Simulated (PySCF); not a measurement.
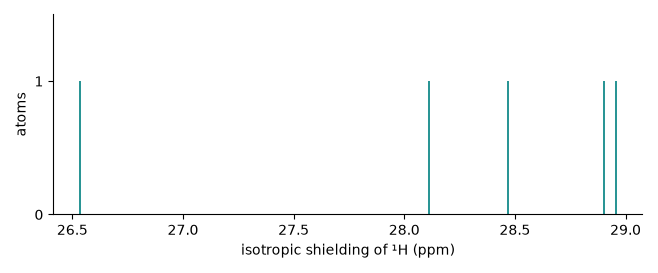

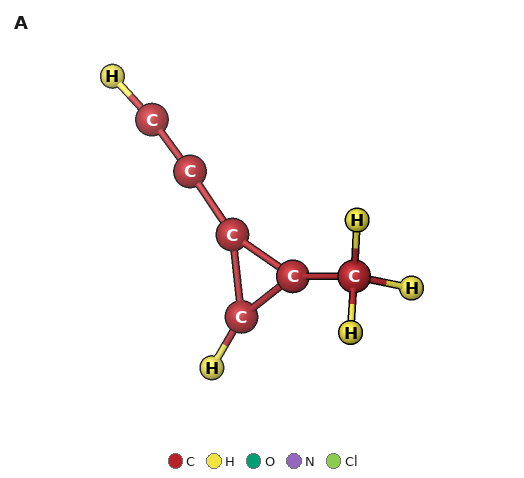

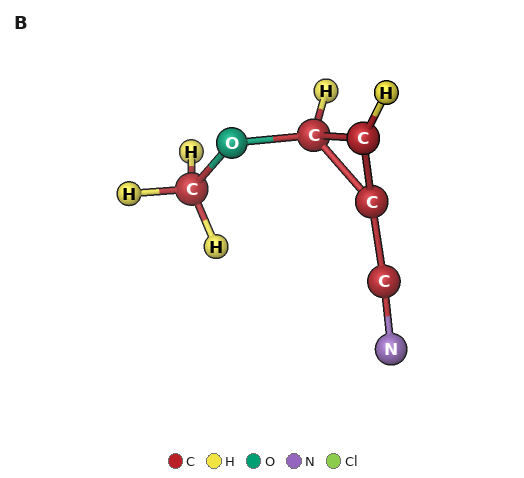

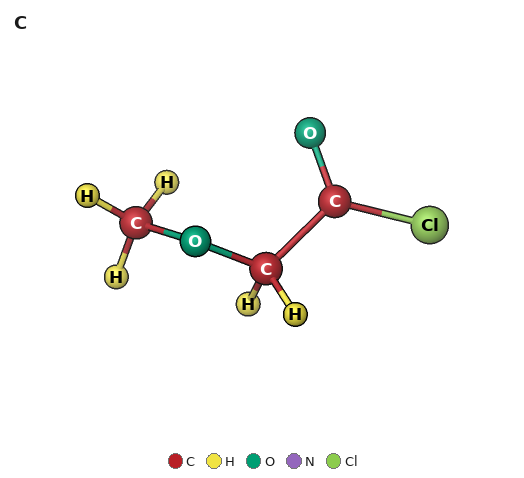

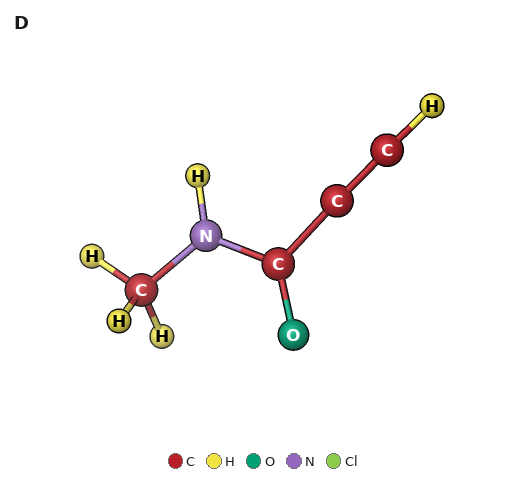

The sticks are computed shieldings of one of the molecules, for one fixed geometry (PBE0-D3(BJ)/def2-SVP) with near-equal lines merged to their mean. Low shielding means a high chemical shift. Method: GIAO PBE0/pcSseg-1 NMR shielding, non-relativistic, gas phase (PySCF 2.14.0).

**Which molecule gives this pattern?**

D, `C#CC(=O)NC`. Its 5 H atoms give lines at 26.53, 28.11, 28.47, 28.90, 28.96 ppm.

Run times: 4 timed runs behind this (PBE0/pcSseg-1 NMR shielding; inputs of 11 to 12 atoms) needed 6 to 15 s of wall time each, on one thread (processor not recorded).
